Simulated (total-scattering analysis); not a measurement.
# Cooling C: from the melt to an amorphous solid

Shown are three simulated samples of C that differ in temperature. The method: classical molecular dynamics, second-generation REBO (Brenner et al., J. Phys.: Condens. Matter 14, 783 (2002)). Each curve is an average over some 3 ps. The melt was made from a random start and cooled at 400 K/ps.

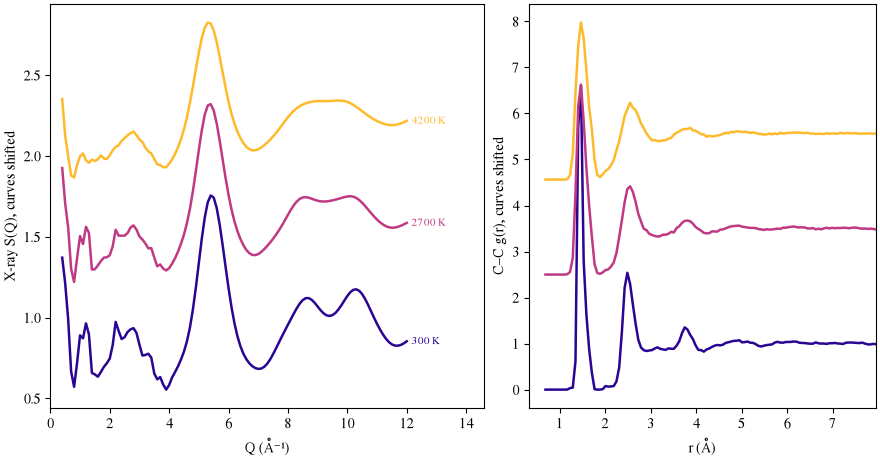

| temperature (K) | density (g/cm³) | highest peak of S(Q) (Å⁻¹) | S there | C–C distance (Å) | C around C up to 1.9 Å |
| --- | --- | --- | --- | --- | --- |
| 300 | 1.99 | 5.43 | 1.76 | 1.45 | 3.1 |
| 2700 | 1.99 | 5.37 | 1.66 | 1.46 | 3.1 |
| 4200 | 1.99 | 5.33 | 1.56 | 1.48 | 3.0 |

On cooling from 4200 to 300 K the highest peak of S(Q) grows from 1.56 to 1.76: the colder the sample, the sharper its local order. The volume was kept fixed, so the density says nothing about thermal expansion. At 300 K the atoms hardly diffuse any more, yet the curve still looks like a liquid's: broad waves and no sharp lines. That is what marks an amorphous solid. So fast a quench leaves no time for crystals; at ordinary rates they may well form.

The run (LAMMPS, dynamics of 67564 steps in all, C, 600 atoms) took 1.9 min on 1 thread of Arm Neoverse V2, shared host.
